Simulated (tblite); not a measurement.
## Run report: Al₃H₂O₆, geometry relaxation

System: Al₃H₂O₆, multiplicity 2, SMILES [O][Al]1[O][Al]([OH])[O][Al]([OH])[O]1.
Method: GFN2-xTB geometry optimisation, gas phase (tblite 0.8.0).

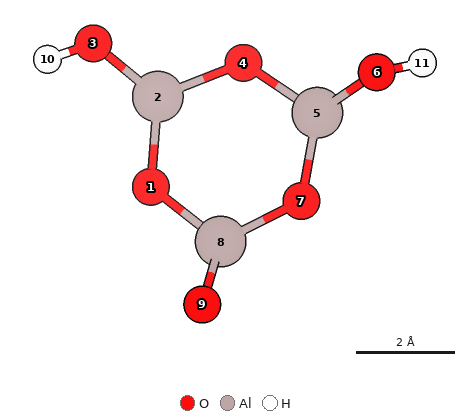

*The structure as given in the input (ball-and-stick view, seen at a tilt; atoms are numbered from 1 in the order of the input). Sticks mark near contacts.*

Bond lengths as drawn: Al–O 1.83 to 1.89 Å and H–O 0.98 to 1.01 Å.

## Input
```
{"job": {"kind": "relax", "xc": "GFN2-xTB", "basis": "xTB"}, "charge": 0, "multiplicity": 2}
O     -0.210365    -0.612360     1.689995
Al     0.735420     1.001988     1.498959
O      2.462791     1.077175     2.088770
O      0.385765     1.938242    -0.108305
Al    -0.762134     1.324093    -1.473885
O     -0.176443     1.620946    -3.214935
O     -1.601030    -0.302503    -1.126049
Al    -1.391749    -1.314924     0.418830
O     -1.280465    -3.166072     0.170819
H      2.827901     0.455326     2.796701
H     -0.640824     2.153025    -3.892839
```

The first line tells a small driver script what to run in tblite; the rest is the geometry in Å.

Machine: 1 CPU thread, shared host.

Run as:
```bash
OMP_NUM_THREADS=1 python <driver script> task.json out
```

## Output
```
step      E/eV     max force
  0    -785.90649    3.256
  1    -786.94662    2.824
  2    -788.90604    2.964
  3    -789.43527    2.393
  4    -789.59684    0.764
  5    -789.62083    0.573
  6    -789.64991    0.398
  7    -789.68425    0.451
  8    -789.70285    0.282
  9    -789.71093    0.208
 10    -789.71446    0.221
 11    -789.71998    0.244
 12    -789.72727    0.236
 13    -789.73373    0.260
 14    -789.73944    0.274
 15    -789.74564    0.268
 16    -789.75227    0.317
 17    -789.75862    0.274
 18    -789.76374    0.197
 19    -789.76750    0.203
 20    -789.77025    0.151
 21    -789.77286    0.187
 22    -789.77588    0.223
 23    -789.78092    0.268
 24    -789.79308    0.258
 25    -789.79737    0.199
 26    -789.79960    0.122
 27    -789.80107    0.108
 28    -789.80388    0.147
 29    -789.80951    0.263
 30    -789.81889    0.385
 31    -789.82503    0.656
 32    -789.83161    0.439
 33    -789.83639    0.459
 34    -789.84032    0.132
 35    -789.84265    0.188
 36    -789.84484    0.199
 37    -789.84760    0.112
 38    -789.84887    0.133
 39    -789.85150    0.141
 40    -789.85375    0.166
 41    -789.85562    0.128
 42    -789.85659    0.093
 43    -789.85729    0.088
 44    -789.85803    0.113
 45    -789.85910    0.122
 46    -789.86033    0.082
 47    -789.86097    0.076
 48    -789.86130    0.064
 49    -789.86199    0.102
 50    -789.86392    0.144
 51    -789.86554    0.119
 52    -789.86650    0.066
 53    -789.86688    0.054
 54    -789.86718    0.063
 55    -789.86768    0.074
 56    -789.86821    0.069
 57    -789.86856    0.053
 58    -789.86871    0.028
 59    -789.86884    0.039
 60    -789.86920    0.064
 61    -789.86976    0.076
 62    -789.87039    0.067
 63    -789.87072    0.033
 64    -789.87080    0.019
 65    -789.87084    0.019
 66    -789.87090    0.020
 67    -789.87101    0.028
 68    -789.87117    0.028
 69    -789.87127    0.023
 70    -789.87132    0.024
 71    -789.87135    0.021
 72    -789.87140    0.020
 73    -789.87148    0.022
 74    -789.87155    0.020
 75    -789.87160    0.016
 76    -789.87163    0.015
 77    -789.87165    0.015
 78    -789.87168    0.013
 79    -789.87170    0.013
 80    -789.87172    0.014
 81    -789.87174    0.014
 82    -789.87176    0.008
```

## Trajectory as extended XYZ (Å, eV, eV/Å), 10 of the 29 frames kept, from step=0 to step=82
```
11
Properties=species:S:1:pos:R:3:forces:R:3 step=0 energy=-785.90649
O    -0.2104   -0.6124    1.6900   -0.9710   1.7100  -1.6540
Al    0.7354    1.0020    1.4990    1.6400  -1.3910  -1.9330
O     2.4628    1.0772    2.0888   -2.0820  -1.1670   0.9690
O     0.3858    1.9382   -0.1083   -1.7610  -1.9010   0.7110
Al   -0.7621    1.3241   -1.4739    2.5410  -1.5370  -0.7030
O    -0.1764    1.6209   -3.2149   -1.9310   0.4820   2.1320
O    -1.6010   -0.3025   -1.1260    0.7570   1.3140   1.9730
Al   -1.3917   -1.3149    0.4188    2.6580  -1.3100  -1.2970
O    -1.2805   -3.1661    0.1708   -0.6200   3.1340   0.6270
H     2.8279    0.4553    2.7967   -0.8070   1.3130  -1.5400
H    -0.6408    2.1530   -3.8928    0.5760  -0.6470   0.7160
11
Properties=species:S:1:pos:R:3:forces:R:3 step=9 energy=-789.71093
O    -0.2490   -0.4838    1.5026   -0.0660   0.0220   0.0310
Al    0.7812    0.8391    1.2589    0.1330  -0.0160  -0.0540
O     2.1785    1.0166    2.0946   -0.0010   0.0920   0.0300
O     0.3424    1.7378   -0.1034    0.0780   0.0010   0.0700
Al   -0.5569    1.1552   -1.4121    0.1400   0.0320  -0.0500
O    -0.4043    1.6864   -2.9384   -0.1100   0.1040   0.1020
O    -1.4467   -0.2162   -0.9822   -0.0750  -0.0170  -0.0280
Al   -1.1258   -1.2803    0.2943    0.0360  -0.1330   0.0070
O    -1.3629   -2.8975    0.2331   -0.1350  -0.1570   0.0230
H     2.7578    0.5585    2.6884   -0.0170   0.0510   0.0080
H    -0.5654    2.0592   -3.7878    0.0170   0.0210  -0.1400
11
Properties=species:S:1:pos:R:3:forces:R:3 step=18 energy=-789.76374
O    -0.2505   -0.5114    1.4579    0.1830   0.0380   0.0620
Al    0.8128    0.8004    1.2444    0.0630   0.0290  -0.0370
O     2.1707    1.0894    2.1218   -0.0840  -0.1030   0.0180
O     0.4551    1.7035   -0.1426   -0.0460  -0.1170   0.0780
Al   -0.5193    1.1551   -1.4118    0.0460   0.0830  -0.0240
O    -0.5483    1.8360   -2.8850   -0.0030   0.0270  -0.0820
O    -1.3666   -0.2486   -0.9866   -0.0640  -0.0220  -0.1680
Al   -1.1372   -1.3533    0.2783    0.0570  -0.0020   0.0710
O    -1.4931   -2.9496    0.2667   -0.0940  -0.0230   0.0190
H     2.7499    0.6293    2.7152   -0.0180   0.0800   0.0300
H    -0.5244    2.0241   -3.8103   -0.0400   0.0100   0.0330
11
Properties=species:S:1:pos:R:3:forces:R:3 step=27 energy=-789.80107
O    -0.1274   -0.6009    1.4276    0.0700   0.0490  -0.0570
Al    0.8700    0.7601    1.2207    0.0190  -0.0440   0.0270
O     2.1459    1.0865    2.1908   -0.0080   0.0620  -0.0680
O     0.4710    1.6251   -0.1787    0.0370   0.0170   0.0330
Al   -0.5197    1.1465   -1.4666    0.0450   0.0010   0.0640
O    -0.6451    1.9575   -2.8765    0.0720  -0.0800  -0.0100
O    -1.2816   -0.3164   -1.0607    0.0000   0.0080  -0.0380
Al   -1.0943   -1.3666    0.2654   -0.0480  -0.0530   0.0120
O    -1.6835   -2.8931    0.3166   -0.0740  -0.0310  -0.0300
H     2.7643    0.7536    2.8251   -0.0340   0.0300   0.0230
H    -0.5507    2.0226   -3.8155   -0.0800   0.0410   0.0420
11
Properties=species:S:1:pos:R:3:forces:R:3 step=36 energy=-789.84484
O     0.0401   -0.7326    1.3026    0.0360  -0.0620   0.0680
Al    0.9617    0.6891    1.1941   -0.0390   0.0370  -0.0080
O     2.1610    1.1556    2.2046   -0.0090  -0.0440   0.0340
O     0.5194    1.5961   -0.1693    0.0200  -0.0600  -0.0330
Al   -0.4607    1.1021   -1.4565    0.0550  -0.0350   0.0380
O    -0.6059    1.9266   -2.8459    0.0140   0.0930  -0.1760
O    -1.1911   -0.3929   -1.1225    0.0140   0.0730   0.0700
Al   -1.0834   -1.4201    0.2308   -0.0200  -0.0970   0.0210
O    -1.9757   -2.7925    0.3224    0.0410   0.0640   0.0020
H     2.6996    0.9489    2.9576   -0.0780   0.0240  -0.0880
H    -0.7162    2.0945   -3.7699   -0.0330   0.0040   0.0710
11
Properties=species:S:1:pos:R:3:forces:R:3 step=48 energy=-789.86130
O     0.1158   -0.8202    1.3138   -0.0100   0.0300  -0.0250
Al    0.9819    0.6309    1.1712   -0.0300   0.0180   0.0390
O     2.1181    1.1846    2.2038    0.0290   0.0120  -0.0010
O     0.5769    1.5425   -0.2026    0.0440  -0.0400  -0.0090
Al   -0.4221    1.0919   -1.4854    0.0060  -0.0250  -0.0210
O    -0.5512    1.9421   -2.8657   -0.0140   0.0080   0.0200
O    -1.1540   -0.3815   -1.0791   -0.0480  -0.0210  -0.0020
Al   -1.0621   -1.4396    0.2594    0.0470   0.0420   0.0110
O    -2.0585   -2.7334    0.3008   -0.0100  -0.0090  -0.0360
H     2.6347    1.0221    2.9787    0.0060  -0.0070   0.0340
H    -0.8307    2.1354   -3.7470   -0.0190  -0.0070  -0.0090
11
Properties=species:S:1:pos:R:3:forces:R:3 step=57 energy=-789.86856
O     0.1190   -0.8126    1.3337    0.0010   0.0220   0.0260
Al    1.0100    0.6207    1.1731    0.0030  -0.0100   0.0020
O     2.1187    1.2170    2.2162    0.0100  -0.0300   0.0020
O     0.6601    1.4690   -0.2551    0.0120   0.0100  -0.0020
Al   -0.4016    1.0610   -1.5018   -0.0040  -0.0010  -0.0020
O    -0.5595    1.9560   -2.8515    0.0090  -0.0090   0.0200
O    -1.1750   -0.3807   -1.0689    0.0190   0.0320  -0.0070
Al   -1.0560   -1.4240    0.2777   -0.0020  -0.0010  -0.0180
O    -2.0689   -2.7032    0.2283   -0.0060  -0.0260   0.0080
H     2.5993    1.0443    3.0129   -0.0080   0.0090   0.0140
H    -0.8973    2.1274   -3.7165   -0.0330   0.0040  -0.0420
11
Properties=species:S:1:pos:R:3:forces:R:3 step=66 energy=-789.87090
O     0.0952   -0.7917    1.3478    0.0050   0.0090   0.0060
Al    1.0194    0.6187    1.1689    0.0110  -0.0060   0.0160
O     2.1339    1.1902    2.2190   -0.0040  -0.0010  -0.0040
O     0.6980    1.4597   -0.2723    0.0010  -0.0010   0.0110
Al   -0.3843    1.0662   -1.5070    0.0010  -0.0120  -0.0130
O    -0.5652    1.9486   -2.8629    0.0020   0.0120  -0.0050
O    -1.1716   -0.3641   -1.0617    0.0010   0.0150  -0.0140
Al   -1.0633   -1.4149    0.2795   -0.0090  -0.0060  -0.0160
O    -2.0528   -2.7123    0.2081    0.0080   0.0020   0.0170
H     2.5807    1.0548    3.0422   -0.0090  -0.0040  -0.0070
H    -0.9411    2.1195   -3.7135   -0.0070  -0.0080   0.0090
11
Properties=species:S:1:pos:R:3:forces:R:3 step=75 energy=-789.87160
O     0.0929   -0.7918    1.3408    0.0120  -0.0050   0.0060
Al    1.0289    0.6103    1.1666   -0.0040   0.0120  -0.0010
O     2.1350    1.1873    2.2219   -0.0040  -0.0020   0.0000
O     0.7183    1.4468   -0.2793    0.0020   0.0110  -0.0090
Al   -0.3691    1.0672   -1.5135    0.0010  -0.0130   0.0000
O    -0.5612    1.9630   -2.8608    0.0020   0.0050  -0.0050
O    -1.1624   -0.3635   -1.0765    0.0050   0.0030  -0.0050
Al   -1.0636   -1.4110    0.2677   -0.0150   0.0030   0.0040
O    -2.0579   -2.7061    0.2234    0.0010  -0.0050  -0.0010
H     2.5620    1.0647    3.0573    0.0010  -0.0070   0.0020
H    -0.9739    2.1081   -3.6995   -0.0020  -0.0030   0.0080
11
Properties=species:S:1:pos:R:3:forces:R:3 step=82 energy=-789.87176
O     0.0913   -0.7871    1.3402   -0.0040  -0.0050  -0.0020
Al    1.0282    0.6146    1.1648   -0.0010   0.0040  -0.0040
O     2.1348    1.1855    2.2228   -0.0010   0.0050   0.0040
O     0.7212    1.4496   -0.2825   -0.0010   0.0000  -0.0030
Al   -0.3657    1.0656   -1.5159    0.0050   0.0060   0.0010
O    -0.5533    1.9638   -2.8631   -0.0030  -0.0020   0.0030
O    -1.1628   -0.3623   -1.0776    0.0030  -0.0020   0.0000
Al   -1.0660   -1.4084    0.2681    0.0020  -0.0010   0.0040
O    -2.0536   -2.7090    0.2255    0.0000   0.0040   0.0000
H     2.5583    1.0580    3.0593    0.0020  -0.0060   0.0010
H    -0.9836    2.1046   -3.6935   -0.0020  -0.0010  -0.0040
```

## Results in brief

| quantity | value |
| --- | --- |
| outcome | converged |
| total energy | −789.8718 eV |
| wall time | 1.7 s |
| peak memory | 0.16 GiB |

Hardware used: one thread of Arm Neoverse V1. The machine was shared with other jobs.
